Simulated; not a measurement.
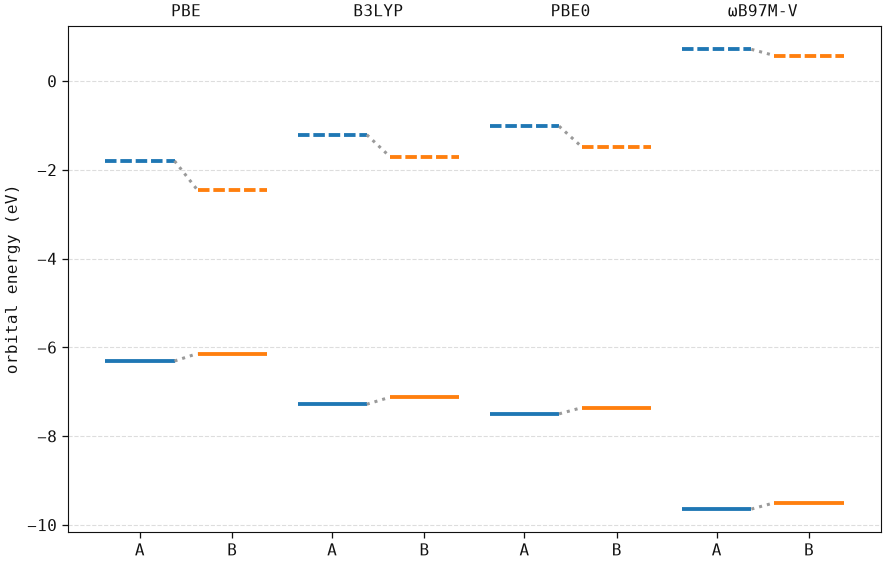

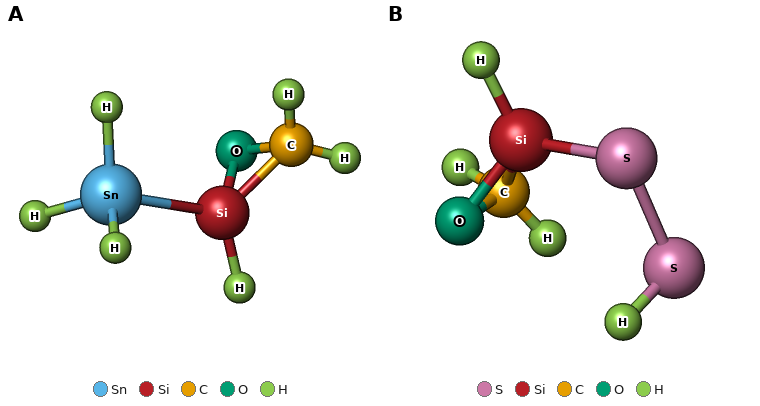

One change: A, CH₆OSiSn (SMILES [SnH3][Si@@H]1CO1), becomes B, CH₄OS₂Si (SMILES SS[Si@H]1CO1). SnH₃ on Si is replaced by HS₂. HOMO (solid) and LUMO (dashed) computed in def2-TZVPP at PBE0-D4/def2-TZVP geometries, both minima by their frequencies, gas phase. Empty levels above zero depend strongly on the basis.

### What does the change do to HOMO and LUMO?

PBE: the HOMO rises by 0.17 eV, the LUMO falls by 0.66 eV, and the separation goes from 4.51 to 3.68 eV. B3LYP: the HOMO rises by 0.16 eV, the LUMO falls by 0.49 eV, and the separation goes from 6.07 to 5.42 eV. PBE0: the HOMO rises by 0.14 eV, the LUMO falls by 0.47 eV, and the separation goes from 6.48 to 5.87 eV. ωB97M-V: the HOMO rises by 0.14 eV, the LUMO falls by 0.14 eV, and the separation goes from 10.36 to 10.08 eV.

### Do the functionals agree on the effect?

They agree on the direction for both levels; the HOMO shift lies between 0.14 and 0.17 eV and the LUMO shift between −0.66 and −0.14 eV, while the separations themselves differ by up to 6.4 eV between functionals.

Note: core potentials past krypton; spin-orbit coupling is left out, and with Sn it can shift these values; one conformer of each flexible molecule.
